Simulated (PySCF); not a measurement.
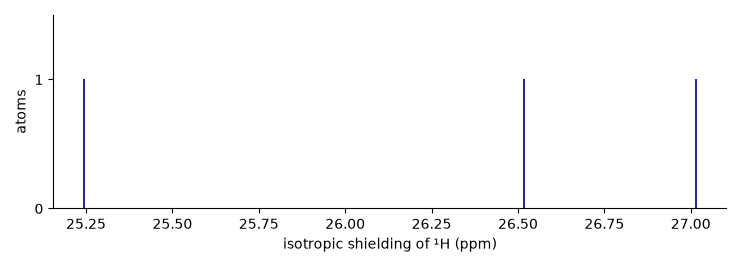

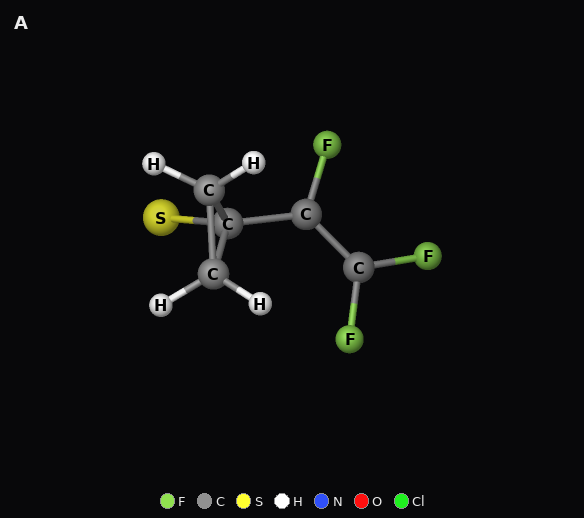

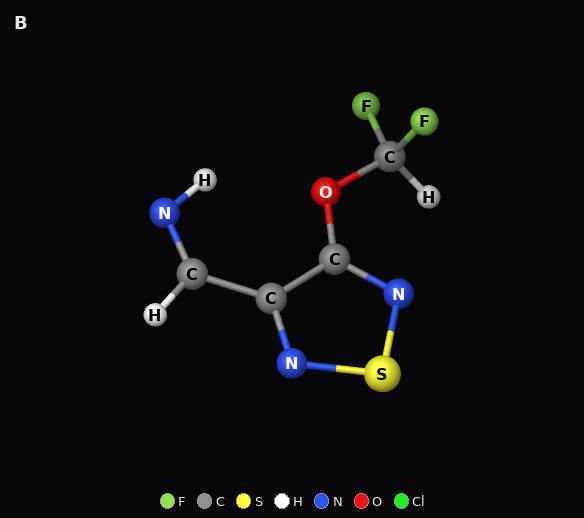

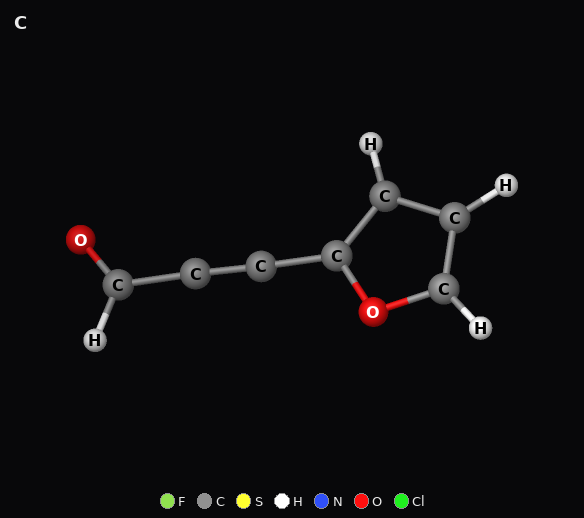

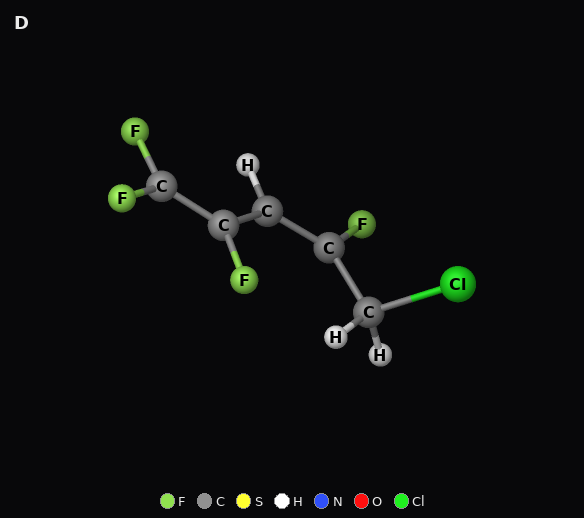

The sticks are computed shieldings of one of the molecules, for one fixed geometry (PBE0-D3(BJ)/def2-SVP) with near-equal lines merged to their mean. Low shielding means a high chemical shift. Method: GIAO PBE0/pcSseg-1 NMR shielding, non-relativistic, IEF-PCM chloroform (PySCF 2.14.0).

### Match the spectrum to a structure.

D, `FC(F)=C(F)/C=C(/F)CCl`. Its 3 H atoms give lines at 25.24, 26.52, 27.01 ppm.

Run times: 4 timed runs behind this (PBE0/pcSseg-1 NMR shielding; inputs of 13 to 14 atoms) took 40 to 54 s of wall time each, on one thread (processor not recorded).
